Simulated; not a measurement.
# Simulated STM of Mo2CO2 MXene, 2 layers, AA, part 2 of 3

Aim: Tersoff-Hamann images and vacuum spectra of Mo2CO2 MXene, 2 layers, AA.

Plane-wave DFT, LDA, built-in PAW (the session's first sound run).

So far. Step 2 (Relaxation): The lattice constant a goes from 3.025 to 3.052 Å.

## 3. Band densities for the images

This step: plane-wave DFT, LDA, built-in PAW; Tersoff-Hamann images.

In the Tersoff-Hamann model the current follows the density of the states between the Fermi level and the bias, at the tip's place. That density is a faint tail, so the mesh is dense, empty bands are added and converged tightly, and narrow windows give the spectrum.

The cell differs from the one that the last finished run ended in (c 54.838 → 28.084 Å).

Input file input.yaml:

```yaml
crystal:
  lattice:
    - [3.0523739673, 0.0, 0.0]
    - [-1.5261869837, 2.6434333975, 0.0]
    - [0.0, 0.0, 28.0844299744]
  atoms:
    - { symbol: O, position: [0.3333333333, 0.6666666667, 0.3026588045] }
    - { symbol: Mo, position: [0.6666666667, 0.3333333333, 0.3413368669] }
    - { symbol: C, position: [0.0, 0.0, 0.3808075024] }
    - { symbol: Mo, position: [0.3333333333, 0.6666666667, 0.4202563922] }
    - { symbol: O, position: [0.6666666667, 0.3333333333, 0.458850842] }
    - { symbol: O, position: [0.3333333333, 0.6666666667, 0.541149158] }
    - { symbol: Mo, position: [0.6666666667, 0.3333333333, 0.5797436078] }
    - { symbol: C, position: [0.0, 0.0, 0.6191924976] }
    - { symbol: Mo, position: [0.3333333333, 0.6666666667, 0.6586631331] }
    - { symbol: O, position: [0.6666666667, 0.3333333333, 0.6973411955] }
kpoints:
  mp_grid: { grid: [24, 24, 1] }
hamiltonian:
  xc: lda
scf:
  occupations: { method: fermi_dirac, width: 0.05 }
  convergence: { dr2_threshold: 1.0e-09 }
  n_extra_bands: 18
efield:
  axis: 3
  dipole_correction: true
  ramp_position: 0.97
  ramp_width: 0.06
output:
  band_densities:
    - { e_range: [-1.0, 0] }
    - { e_range: [-1.5, 0] }
    - { e_range: [-2.5, 0] }
    - { e_range: [0, 1.0] }
    - { e_range: [0, 1.5] }
    - { e_range: [0, 2.5] }
    - { e_range: [-3.0, -2.8] }
    - { e_range: [-2.8, -2.6] }
    - { e_range: [-2.6, -2.4] }
    - { e_range: [-2.4, -2.2] }
    - { e_range: [-2.2, -2.0] }
    - { e_range: [-2.0, -1.8] }
    - { e_range: [-1.8, -1.6] }
    - { e_range: [-1.6, -1.4] }
    - { e_range: [-1.4, -1.2] }
    - { e_range: [-1.2, -1.0] }
    - { e_range: [-1.0, -0.8] }
    - { e_range: [-0.8, -0.6] }
    - { e_range: [-0.6, -0.4] }
    - { e_range: [-0.4, -0.2] }
    - { e_range: [-0.2, 0.0] }
    - { e_range: [0.0, 0.2] }
    - { e_range: [0.2, 0.4] }
    - { e_range: [0.4, 0.6] }
    - { e_range: [0.6, 0.8] }
    - { e_range: [0.8, 1.0] }
    - { e_range: [1.0, 1.2] }
    - { e_range: [1.2, 1.4] }
    - { e_range: [1.4, 1.6] }
    - { e_range: [1.6, 1.8] }
    - { e_range: [1.8, 2.0] }
    - { e_range: [2.0, 2.2] }
    - { e_range: [2.2, 2.4] }
    - { e_range: [2.4, 2.6] }
    - { e_range: [2.6, 2.8] }
    - { e_range: [2.8, 3.0] }
  band_residual_tolerance: 0.0001
  dos: { projected: true, e_range: [-5, 4] }
  write_potential: true
  write_density: true
  volumetric_format: npy
```

Started as:

```bash
$ dft run input.yaml --threads 2 --pin off --max-ram 3072MiB --backend cpu --events-out ev --progress --plain --runs-dir out
```

Numbers of over 12 decimals in the logs are rounded to 6 here.

What it wrote:

```text
[...]
Crystal: 10 atoms, lattice volume = 226.606 Å³
Basis set: ecut = 420 eV, 4401 PW (Γ)
Bands: 62, of which v1, the nominal top of the filled ones, is band 44 counted from 1 (43 counted from 0)
Symmetry: 6 space group operations
k-points: 61 of 576 (time reversal used)
[...]
SCF iter   1: F=—  HF=-22077.990132 eV  |F-HF|=—  |Δ(HF+E_count)|=         —  Δρ=8.89e-3  dr2=2.37e-1  ethr=1.77e-3  p=0.000 e·Å  D=6.01e-14 V/Å  ΔV_dip=-0.00 eV  dr2_dipole=1.59e-7  V_vac-E_F(+/−)=5.99/5.99 eV  ⟨swp⟩=8.9  Hψ=20332  notcnv=0  defer=151
efield: sawtooth ramp at fractional position 0.9700 (set: `efield.ramp_position`, or a place that a band, a saddle search or an elastic batch's reference lends), width 0.0600; the density the first Hamiltonian is built on has a dipole p = 0.000 e·Å; the dipole correction subtracts the counter field D = 6.01e-14 V/Å, which shifts the + side's vacuum level by -0.00 eV against the − side's; the planar-averaged density in the ramp window peaks in size at 1.2e-5 e/Å³
[...]
SCF iter   2: F=—  HF=-22077.961369 eV  |F-HF|=—  |Δ(HF+E_count)|=   2.88e-2  Δρ=4.20e-3  dr2=7.30e-2  ethr=2.69e-4  p=0.000 e·Å  D=1.31e-5 V/Å  ΔV_dip=-0.00 eV  dr2_dipole=2.25e-7  V_vac-E_F(+/−)=6.54/6.54 eV  ⟨swp⟩=3.8  Hψ=8397  notcnv=0  defer=454
[...]
SCF iter   8: F=-22077.950933 eV  HF=-22077.950933 eV  |F-HF|=1.65e-9  |Δ(HF+E_count)|=   1.23e-8  Δρ=6.39e-7  dr2=5.42e-10  ethr=1.14e-12  p=-0.000 e·Å  D=-2.24e-9 V/Å  ΔV_dip=0.00 eV  dr2_dipole=3.16e-12  V_vac-E_F(+/−)=6.47/6.47 eV  ⟨swp⟩=18.3  Hψ=21873  notcnv=0
SCF 1 converged in 8 iterations: F = -22077.950933 eV  dr2 = 5.42e-10
[...]
NSCF: frozen V_eff on 13 k-points
efield: sawtooth ramp at fractional position 0.9700 (kept from the solve that this one continues, or follows in the run), width 0.0600; the density the first Hamiltonian is built on has a dipole p = -0.000 e·Å; the dipole correction subtracts the counter field D = -2.24e-9 V/Å, which shifts the + side's vacuum level by +0.00 eV against the − side's; the planar-averaged density in the ramp window peaks in size at 3.2e-6 e/Å³
[...]
SCF converged after 8 iterations
Free energy (F): -22077.950933 eV
[...]
Internal energy: -22077.917404 eV  (E = F + TS)
E sigma→0 (E₀):  -22077.934168 eV
Entropy (-TS):   -0.033529 eV (-3.353 meV/atom)
Fermi energy:    3.941684 eV
Dipole field:    D = 0.000002 V/Å  (p = 0.000003 e·Å, saw-weighted, corrected)
Work function:   Φ+ = 6.4702 eV   Φ− = 6.4702 eV
Levels:          The Fermi level and band energies are counted from a zero that moves with the ramp; work functions are not
[...]
--- Band table (eV; the first three rows and the last of 61) ---
  k-point 0: bands = [... 40 lower, 1.5542, 1.6031, 1.6031, 1.7785, 3.3475, 3.4259, 4.2296, 4.2296, ... 14 higher]
  k-point 1: bands = [... 40 lower, 1.8752, 1.9293, 1.9416, 1.9732, 3.3297, 3.4125, 4.2518, 4.2543, ... 14 higher]
  k-point 2: bands = [... 40 lower, 2.0278, 2.1495, 2.3011, 2.3480, 3.3524, 3.4499, 4.3261, 4.3287, ... 14 higher]
  k-point 60: bands = [... 40 lower, 3.2913, 3.3399, 3.3861, 3.3861, 3.5227, 3.5227, 5.4993, 5.4993, ... 14 higher]
--- Band densities, each state counted as filled ---
  window                                       electrons  max residual (eV)  cut levels
  e_range: [-1, 0]                              3.444444             6.6e-6           0
  e_range: [-1.5, 0]                            4.715278             6.6e-6           0
  e_range: [-2.5, 0]                            8.184028             6.6e-6           0
  e_range: [0, 1]                               5.868056             4.8e-5           0
  e_range: [0, 1.5]                             9.909722             4.8e-5           0
  e_range: [0, 2.5]                            18.347222             4.8e-5           0
  e_range: [-3, -2.8]                           0.774306             3.9e-6           0
  e_range: [-2.8, -2.6]                         0.322917             3.6e-6           0
  e_range: [-2.6, -2.4]                         0.326389             2.6e-6           0
  e_range: [-2.4, -2.2]                         0.399306             2.9e-6           0
  e_range: [-2.2, -2]                           0.784722             3.4e-6           0
  e_range: [-2, -1.8]                           1.125000             2.5e-6           0
  e_range: [-1.8, -1.6]                         0.979167             2.4e-6           0
  e_range: [-1.6, -1.4]                         0.500000             3.9e-6           0
  e_range: [-1.4, -1.2]                         0.375000             3.1e-6           0
  e_range: [-1.2, -1]                           0.458333             3.1e-6           0
  e_range: [-1, -0.8]                           0.479167             3.5e-6           0
  e_range: [-0.8, -0.6]                         0.534722             3.7e-6           0
  e_range: [-0.6, -0.4]                         0.930556             3.9e-6           0
  e_range: [-0.4, -0.2]                         0.833333             3.8e-6           0
  e_range: [-0.2, 0]                            0.666667             6.6e-6           0
  e_range: [0, 0.2]                             0.833333             2.8e-5           0
  e_range: [0.2, 0.4]                           1.284722             4.7e-5           0
  e_range: [0.4, 0.6]                           1.583333             4.8e-5           0
  e_range: [0.6, 0.8]                           1.583333             3.0e-5           0
  e_range: [0.8, 1]                             0.583333             3.3e-5           0
  e_range: [1, 1.2]                             0.520833             3.5e-5           0
  e_range: [1.2, 1.4]                           2.291667             3.4e-5           0
  e_range: [1.4, 1.6]                           2.451389             3.4e-5           0
  e_range: [1.6, 1.8]                           1.701389             2.9e-5           0
  e_range: [1.8, 2]                             2.232639             3.3e-5           0
  e_range: [2, 2.2]                             1.892361             2.7e-5           0
  e_range: [2.2, 2.4]                           1.097222             2.9e-5           0
  e_range: [2.4, 2.6]                           0.562500             2.1e-5           0
  e_range: [2.6, 2.8]                           0.666667             3.3e-5           0
  e_range: [2.8, 3]                             0.833333             3.5e-5           0
```

The job ended after 90 s (2 threads of Arm Neoverse V1, shared host; peak memory 1.1 GiB; 3 min of CPU time).

Numbers from this step:

| Property | Result |
| --- | --- |
| energy at zero smearing | -22077.9342 eV |
| work function, upper face | 6.470 eV |
| dipole along the normal | 2.81e-6 e·Å |
| decay constant at -1 V | 1.456 Å⁻¹ |
| decay constant at -1.5 V | 1.466 Å⁻¹ |
| decay constant at -2.5 V | 1.515 Å⁻¹ |
| decay constant at +1 V | 1.353 Å⁻¹ |
| decay constant at +1.5 V | 1.369 Å⁻¹ |
| decay constant at +2.5 V | 1.208 Å⁻¹ |

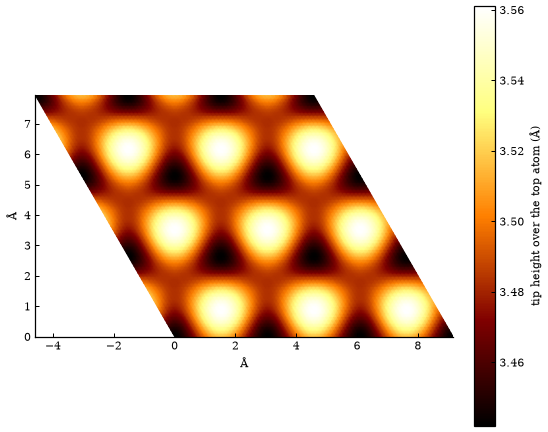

Tip height over the top atom over a1 and a2. Constant current at the density 2.460e-06 e/Å^3, sample bias +1.5 V. The cell is repeated, with its origin at the lower left corner.

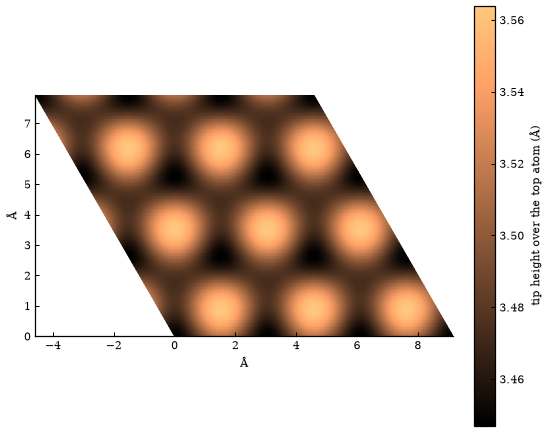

Tip height over the top atom over a1 and a2. Constant current at the density 1.822e-06 e/Å^3, sample bias +1 V. The cell is repeated, with its origin at the lower left corner.

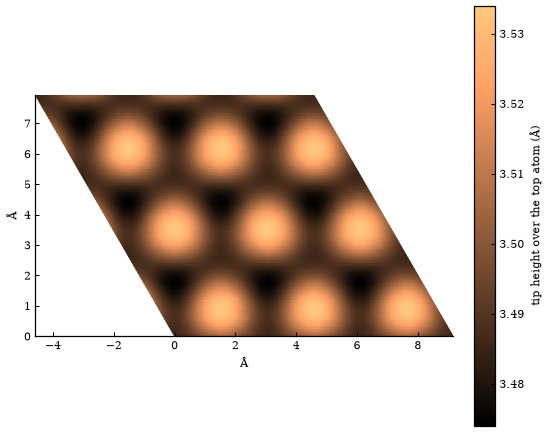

Tip height over the top atom over a1 and a2. Constant current at the density 1.307e-05 e/Å^3, sample bias +2.5 V. The cell is repeated, with its origin at the lower left corner.

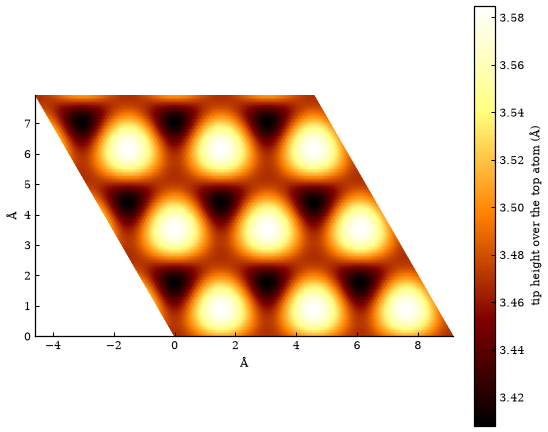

Tip height over the top atom over a1 and a2. Constant current at the density 3.173e-06 e/Å^3, sample bias -2.5 V. The cell is repeated, with its origin at the lower left corner.

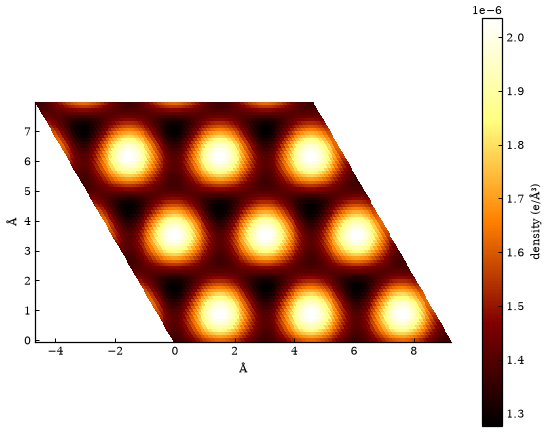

Density over a1 and a2. Constant height 3.5 Å over the top atom, sample bias -1 V. The cell is repeated, with its origin at the lower left corner.

Local density of states 4 A over the top atom against energy, zero at the Fermi level; values in e/(Å³ eV):

```
energy (eV)  mean over the cell  over O (atom 10)  over Mo (atom 9)  over C (atom 8)
      -2.90              1.3e-7            2.1e-7            6.8e-8           1.2e-7
      -2.30              1.6e-7            2.2e-7            1.1e-7           1.6e-7
      -1.90              3.6e-7            4.6e-7            2.8e-7           3.5e-7
      -1.30              7.0e-8            7.8e-8            6.0e-8           7.2e-8
      -0.70              3.6e-7            4.2e-7            3.1e-7           3.4e-7
      -0.30              3.6e-7            4.4e-7            3.2e-7           3.2e-7
      -0.10              2.6e-7            3.0e-7            2.4e-7           2.3e-7
       0.30              3.1e-7            3.2e-7            3.3e-7           2.9e-7
       0.70              8.5e-7            1.0e-6            7.8e-7           7.7e-7
       1.30              3.8e-7            4.1e-7            4.0e-7           3.3e-7
       1.90              5.4e-6            5.6e-6            5.2e-6           5.3e-6
       2.30              3.8e-6            3.7e-6            3.7e-6           3.9e-6
       2.90              3.1e-6            3.1e-6            3.0e-6           3.1e-6
```

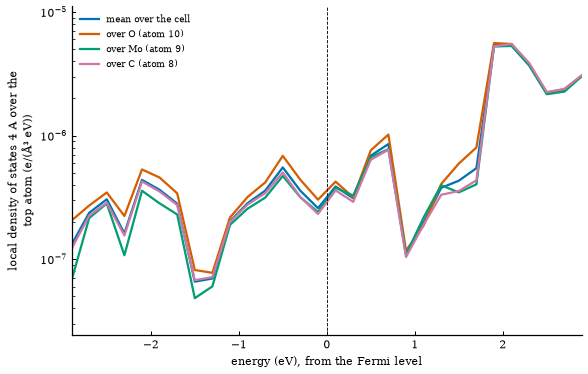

Local density of states 4 A over the top atom, plotted against energy.

States from -1 to 0 eV. The planar mean of the window's density by height over the top atom:

```
height over the top atom (Å)  planar mean of the window's density (e/Å³)
                        1.50                                      6.1e-4
                        1.75                                      2.8e-4
                        2.00                                      1.3e-4
                        2.25                                      6.3e-5
                        2.50                                      3.0e-5
                        2.75                                      1.4e-5
                        3.00                                      6.8e-6
                        3.25                                      3.3e-6
                        3.50                                      1.6e-6
                        3.75                                      7.5e-7
                        4.00                                      3.6e-7
                        4.25                                      1.8e-7
                        4.50                                      8.5e-8
                        4.75                                      4.1e-8
                        5.00                                      2.0e-8
                        5.25                                      9.9e-9
                        5.50                                      4.9e-9
                        5.75                                      2.4e-9
                        6.00                                      1.2e-9
                        6.25                                     5.8e-10
                        6.50                                     2.9e-10
                        6.75                                     1.4e-10
                        7.00                                     7.1e-11
```

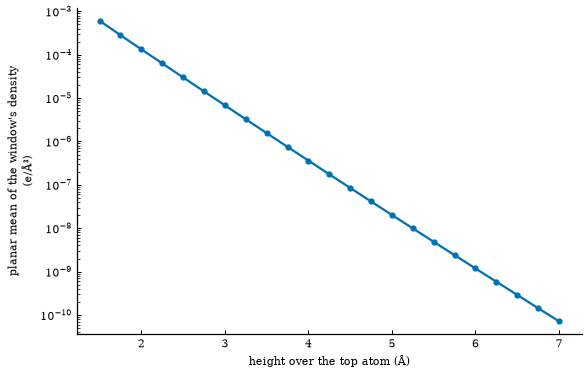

Planar mean of the window's density, plotted against height over the top atom.

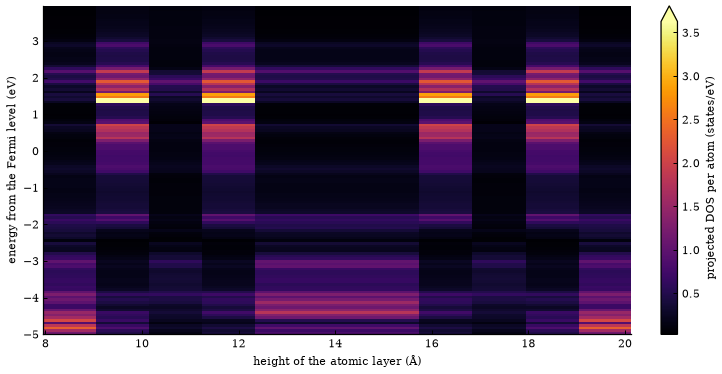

Projected DOS per atom over height of the atomic layer and energy from the Fermi level. Layers: O Mo C Mo O O Mo C Mo O from below.

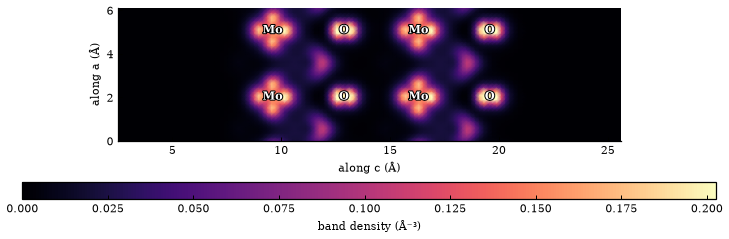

Band density in the ca plane at fractional y = 0.333, with atoms of Mo and O within 0.2 Å of it. The far vacuum is left out of the map.

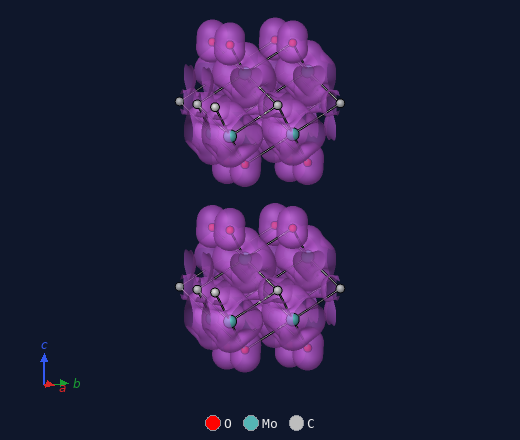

Surface of band density = 0.036 Å⁻³, which holds about 70 % of the integral of its size. 2×2×1 cells are drawn.

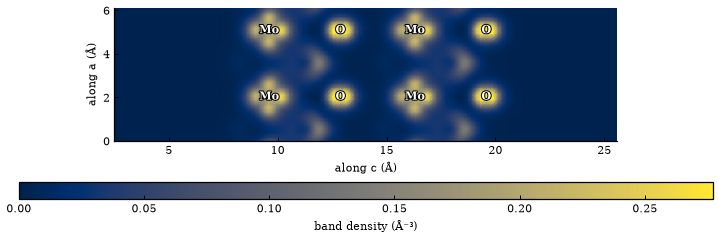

Band density in the ca plane at fractional y = 0.333, with atoms of Mo and O within 0.2 Å of it. The far vacuum is left out of the map.

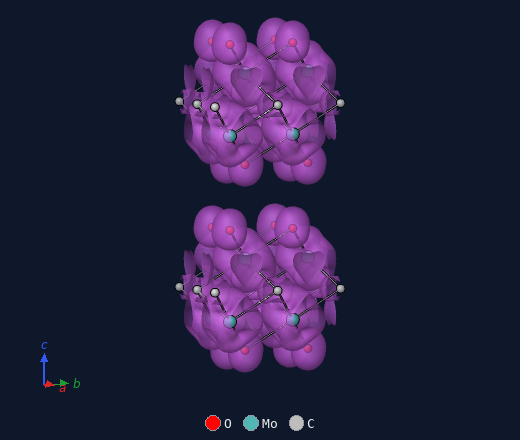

Surface of band density = 0.048 Å⁻³, which holds about 70 % of the integral of its size. 2×2×1 cells are drawn.

(Continued in part 3 of 3.)

[Logs are printed without paths, hosts, clocks, repeated set-up lines and the standing remarks that a program may print on its own settings, such as how far it seeks lower states.]

[Hosts, paths, dates, database ids (printed as entryN), source tags and the programs' standing remarks are cut or masked in the printed files.]
